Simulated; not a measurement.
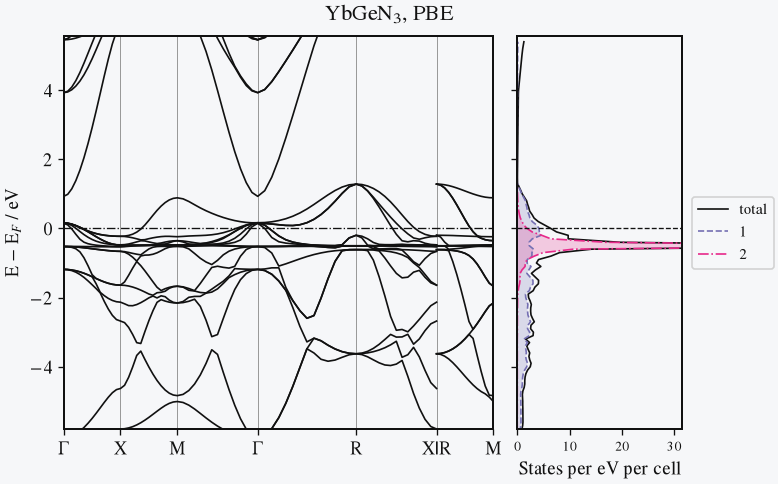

Band structure and density of states. Energies are counted from the Fermi level. The partial curves are projected on Löwdin-orthogonalised atomic shells.

System: YbGeN$_{3}$, space group Pm-3m, 5 atoms in the cell; a = 3.85 Å, b = 3.85 Å, c = 3.85 Å, α = 90.00°, β = 90.00°, γ = 90.00°.

Level of theory: DFT PBE, scalar-relativistic, plane waves, PAW, no spin polarisation, 10×10×10 k mesh, 420 eV cutoff, Gaussian smearing of 0.1 eV.

Q: Assign each number in the legend. The candidates: N 2p, Yb 4f.

A: 1 is N 2p; 2 is Yb 4f.

Q: Does this material conduct, going by its bands?

A: A metal: 6 bands cross the Fermi level along this path.

The structure is an invented one, so it need not be a known or stable phase. The electron count is odd and the run has no spin polarisation, so a magnetic state may lie lower. Spin-orbit coupling is left out, which matters for Yb.

The PBE single point behind this (5 atoms in its input) took 53 s of wall time on one thread of AMD EPYC 7B13 (Zen 3), with a peak memory of 0.48 GiB. The host was shared, so the time is rough. The program was a development build.
